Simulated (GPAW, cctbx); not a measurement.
# How the cutoff changes the density of MnO₂

MnO₂ in the trigonal space group P3̄m1, with a = 2.894 Å and c = 5.313 Å. Three structure factors of the conventional cell, by PBE in GPAW, with cutoffs from 300 eV to 750 eV on a 7 × 7 × 4 mesh. The geometry is the one relaxed with PBE.

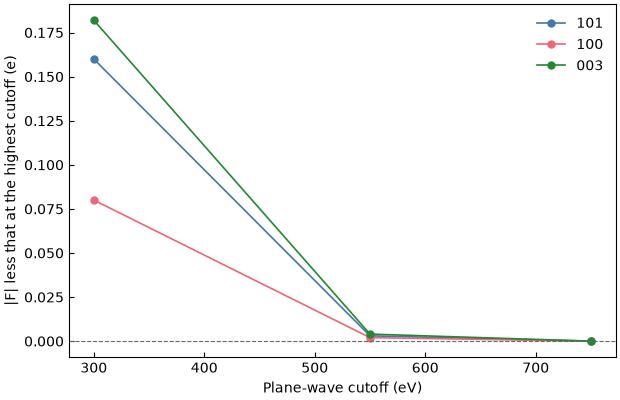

At 300 eV the worst of the three is off by 0.182 e from the last run. From 550 eV on, all three stay within 0.005 e of it. Bonding changes these structure factors by 0.48, 0.29 and 0.24 e, against which the error of the coarsest run isn't small.

Unless a measurement is named, the values are calculated.

Run times and hardware (MnO2), on shared hosts:

| program | run | level | atoms | k-mesh | cutoff | hardware | runs | wall time |
| --- | --- | --- | --- | --- | --- | --- | --- | --- |
| GPAW | SCF and density | PBE, spin-polarised | 3 | 7×7×4 | 550 eV | 4 MPI ranks of Arm Neoverse V2 | 1 | 8.7 s |
| cctbx | structure factors | – | – | – | – | 1 thread of Arm Neoverse V2 | 3 | 0.21 to 0.24 s each |
| GPAW | SCF and density | PBE, spin-polarised | 3 | 7×7×4 | 300 eV | 4 MPI ranks of Arm Neoverse V2 | 1 | 5.7 s |
| GPAW | SCF and density | PBE, spin-polarised | 3 | 7×7×4 | 750 eV | 4 MPI ranks of Arm Neoverse V2 | 1 | 13 s |

Each time is that of one step. Some steps read the files of earlier runs, which need not all be listed here.
